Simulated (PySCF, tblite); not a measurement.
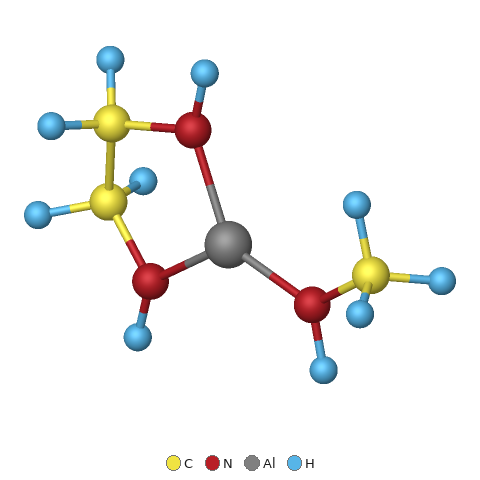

Geometry used (C₃H₁₀AlN₃, SMILES C[NH][Al]1[NH]CC[NH]1, singlet).

Vertical TDDFT excitations, CAM-B3LYP/def2-SVPD in PySCF, at a GFN2-xTB geometry (a minimum by its frequencies), gas phase.

### Where does it absorb, and how strongly?

The lowest singlet lies at 4.84 eV (256 nm, f = 0.001); the brightest of the first 8 is S3 at 5.90 eV (210 nm), f = 0.049, mixed, the largest part being HOMO−2 → LUMO (48 %). No singlet lies below 3.1 eV (beyond 400 nm), so at this level no vertical transition falls in the visible.


| state | E (eV) | λ (nm) | f | main character |
| --- | --- | --- | --- | --- |
| S1 | 4.84 | 256 | 0.001 | HOMO → LUMO (88 %) |
| S2 | 5.20 | 238 | 0.000 | HOMO−1 → LUMO (86 %) |
| S3 | 5.90 | 210 | 0.049 | HOMO−2 → LUMO (48 %) |
| S4 | 6.04 | 205 | 0.001 | HOMO → LUMO+1 (58 %) |
| S5 | 6.43 | 193 | 0.039 | HOMO → LUMO+4 (55 %) |
| S6 | 6.54 | 189 | 0.003 | HOMO → LUMO+2 (25 %) |
| S7 | 6.60 | 188 | 0.012 | HOMO−1 → LUMO+2 (54 %) |
| S8 | 6.69 | 185 | 0.013 | HOMO−1 → LUMO+1 (24 %) |

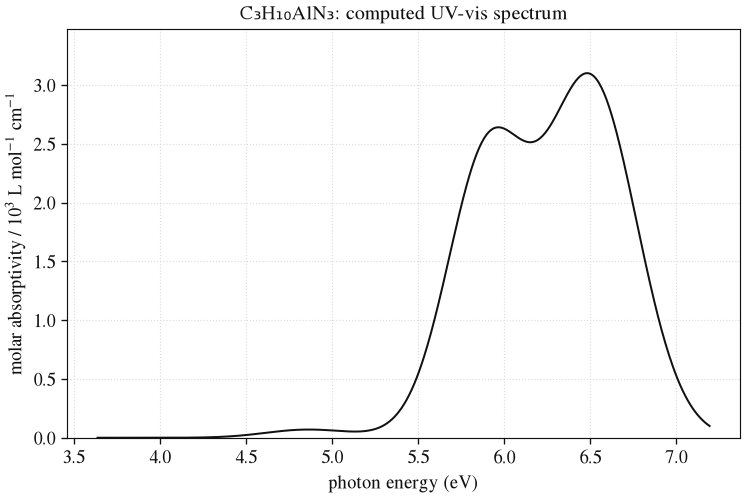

The lowest 8 singlet states are shown; each is broadened by a Gaussian of 1/e half-width 0.33 eV.

Caveats: the tight-binding geometry is rougher than a DFT one and adds to the error; one conformer of a flexible molecule; core orbitals are frozen in the response.

Wall time with 17 atoms in the input: TDDFT CAM-B3LYP/def2-SVPD in PySCF, 56 s, on one thread of Arm Neoverse V1. Time covers all that its run computed. The hosts were shared, so the times are rough.
